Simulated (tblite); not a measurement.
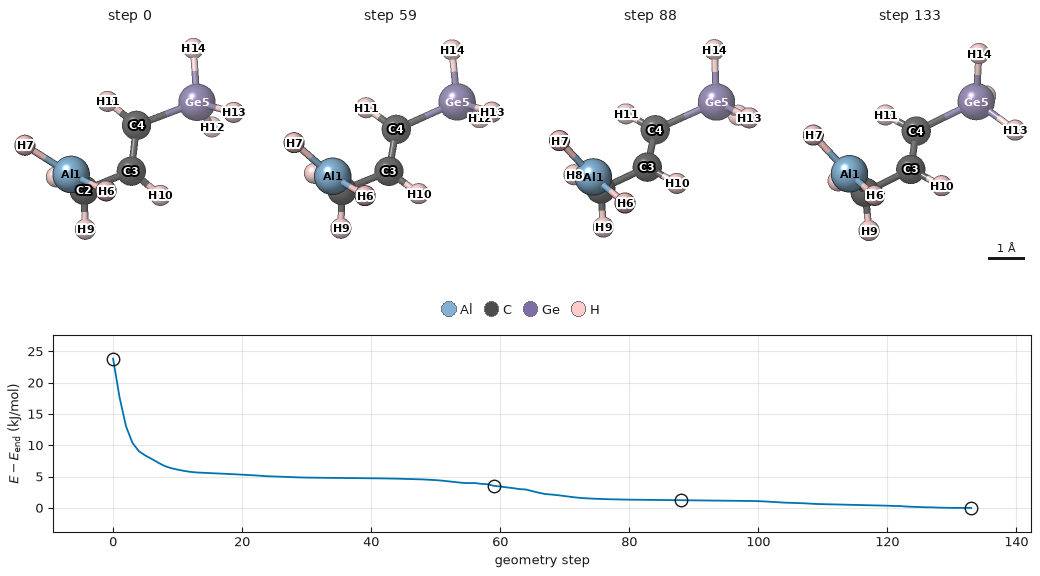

Frames of a relaxation of C$_{3}$H$_{9}$AlGe, marked on the history of the run. The picture is a ball-and-stick view, seen from a free direction.

Computed with GFN2-xTB geometry optimisation, gas phase (tblite). 

Q: Describe the path.

A: Over 133 geometry steps the energy falls by 23.8 kJ/mol. The atom that moves furthest after the best rigid fit is H12 (0.93 Å). Largest moves by element: H 0.93 Å, C 0.34 Å, Ge 0.08 Å, Al 0.07 Å. Among the contacts that change: Ge5–H14 1.561 → 1.497 Å, Ge5–H13 1.553 → 1.494 Å, Ge5–H12 1.550 → 1.497 Å, Al1–H6 1.595 → 1.547 Å. Bond angles that change, for instance: C2–C3–C4 120.3° → 125.8°, H6–Al1–H7 119.7° → 114.8°, Al1–C2–C3 111.0° → 106.5°. Among other motions, groups turn about C4–Ge5 by about 65°, C2–C3 by about 30°. From step 0 to 59: H11 moves most (0.58 Å), energy −20.3 kJ/mol. From step 59 to 88: H10 moves most (0.48 Å), energy −2.31 kJ/mol. From step 88 to 133: H atoms move most (0.69 Å), energy −1.22 kJ/mol.

| step | E − E(0), kJ/mol |
| --- | --- |
| 0 | 0.00 |
| 1 | -6.19 |
| 2 | -10.80 |
| 3 | -13.44 |
| 4 | -14.79 |
| 5 | -15.47 |
| 6 | -16.02 |
| 7 | -16.62 |
| 8 | -17.15 |
| 9 | -17.49 |
| 10 | -17.72 |
| 16 | -18.32 |
| 23 | -18.72 |
| 29 | -18.97 |
| 36 | -19.05 |
| 42 | -19.13 |
| 49 | -19.33 |
| 55 | -19.88 |
| 62 | -20.67 |
| 68 | -21.70 |
| 75 | -22.38 |
| 81 | -22.53 |
| 88 | -22.61 |
| 94 | -22.65 |
| 101 | -22.80 |
| 107 | -23.09 |
| 114 | -23.32 |
| 120 | -23.48 |
| 127 | -23.75 |
| 133 | -23.84 |

The GFN2-xTB geometry optimisation behind this (14 atoms in its input) took 1.3 s (wall time) on one thread of Arm Neoverse N1, with a peak memory of 0.18 GiB. The host was shared with other jobs, which can slow a run.
